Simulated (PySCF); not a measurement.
System: C4H9NO2Si2.

The calculation's input:

```
{"job": {"kind": "nmr", "xc": "PBE0", "basis": "pcSseg-1"}, "charge": 0, "multiplicity": 1}
C      2.773029    -0.397856    -0.247509
C      1.918983    -0.773412     0.686191
O      0.577036    -0.665205     0.624677
Si    -0.433570     0.049695    -0.452633
O     -0.328660    -0.577424    -1.950523
Si    -0.119290     2.302029    -0.781415
C     -2.103781    -0.468012     0.365425
C     -2.482185    -1.747668    -0.131295
N     -2.725658    -2.770415    -0.587275
H      2.440585     0.040312    -1.171599
H      3.829107    -0.531439    -0.109676
H      2.238637    -1.225934     1.617757
H     -0.553080    -1.484088    -2.160138
H      1.195665     2.609488    -1.351817
H     -0.208717     3.043391     0.482990
H     -1.132875     2.869449    -1.674894
H     -2.884204     0.249942     0.116401
H     -2.009781    -0.516535     1.448917
```

Launched as:

```sh
OMP_NUM_THREADS=1 python probes_run.py task.json out
```

Geometry: GFN2-xTB.

All numbers below come from PySCF, PBE0/pcSseg-1, SCF density, gas phase, non-relativistic.

Question: Predict the electron density and electron localisation function between the atoms.

Answer: C–C (1.32 Å): ρ at the midpoint is about 2.4 e/Å³; the ELF peaks at about 0.90 between the atoms (a multiple bond).
C–O (1.35 Å): the density is about 2.3 e/Å³ at the midpoint, with its minimum of 1.9 e/Å³ about 0.5 Å from C; the ELF peaks at about 0.90 between the atoms: a shared but strongly polarised pair.
Si–O (1.64 Å): the density is about 1.1 e/Å³ at the midpoint; the ELF peaks at about 0.85 between the atoms (a shared but strongly polarised pair).
C–Si (1.93 Å): ρ at the midpoint is about 0.89 e/Å³; the ELF peaks at about 0.95 between the atoms; localised, covalent bonding.

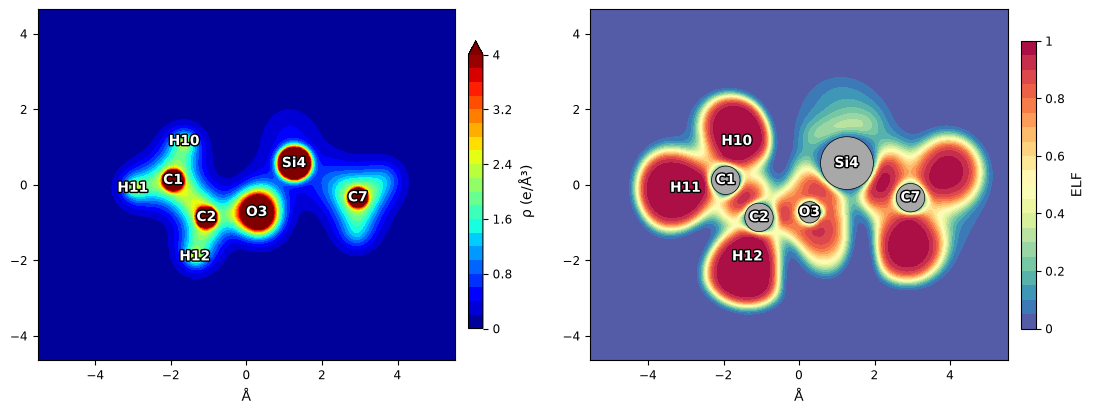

Computed electron density and electron localisation function on the plane of atoms H10, C1 and H11, in this order. Grey discs cover the atomic cores in the ELF map. 

The PBE0/pcSseg-1 NMR shielding run behind this (18 atoms in its input) took 79 s of wall time on one thread of Arm Neoverse V1, with a peak memory of 0.94 GiB. The host was shared, so the time is rough.
